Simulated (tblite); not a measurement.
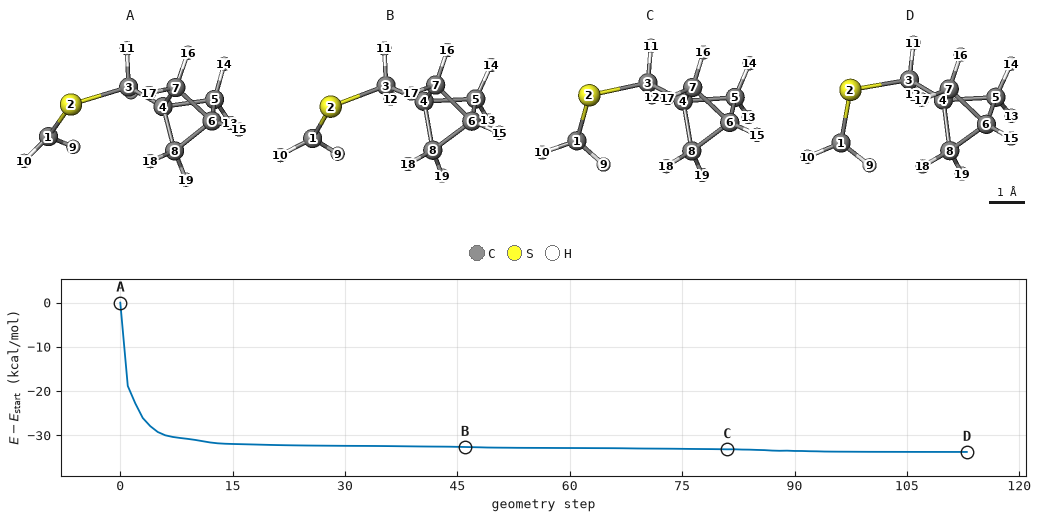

Frames of a relaxation of C₇H₁₁S (multiplicity 2), marked on the history of the run. Style: ball-and-stick. Shown at a tilt.

Method: GFN2-xTB geometry optimisation, gas phase in tblite 0.8.0. 

Describe the path.

Answer. Over 113 geometry steps the energy falls by 33.7 kcal/mol. The largest move after the best rigid fit is that of H9, 1.32 Å. Largest moves by element: H 1.32 Å, C 0.63 Å, S 0.50 Å. Among the contacts that change: C3–C4 1.362 → 1.500 Å, C1–S2 1.799 → 1.703 Å, C4–C8 1.472 → 1.541 Å, C6–H15 1.026 → 1.084 Å. Bond angles that change, for instance: C3–C4–C8 139.2° → 128.4°, C4–C7–H16 106.7° → 116.8°, H13–C5–H14 120.0° → 111.0°. Among other motions, torsion angles change about S2–C3 by about 30°, C1–S2 by about 20°. From step 0 to 46: H16 moves most (0.34 Å), energy −32.6 kcal/mol. From step 46 to 81: H9 moves most (0.69 Å), energy −0.53 kcal/mol. From step 81 to 113: H10 moves most (0.43 Å), energy −0.59 kcal/mol.

```tsv
step	E − E(0), kcal/mol
0	0.00
1	-18.83
2	-22.75
3	-26.06
4	-27.91
5	-29.23
6	-29.98
7	-30.35
8	-30.58
9	-30.79
10	-31.02
15	-31.94
21	-32.19
26	-32.30
32	-32.37
37	-32.44
43	-32.54
48	-32.69
53	-32.81
59	-32.85
64	-32.88
70	-32.97
75	-33.04
80	-33.12
86	-33.33
91	-33.52
97	-33.68
102	-33.72
108	-33.73
113	-33.74
```

Cost: the GFN2-xTB geometry optimisation behind this (19 atoms in its input) needed 0.69 s (wall time) on one thread of Arm Neoverse V2, with a peak memory of 0.18 GiB. The host was shared with other jobs.
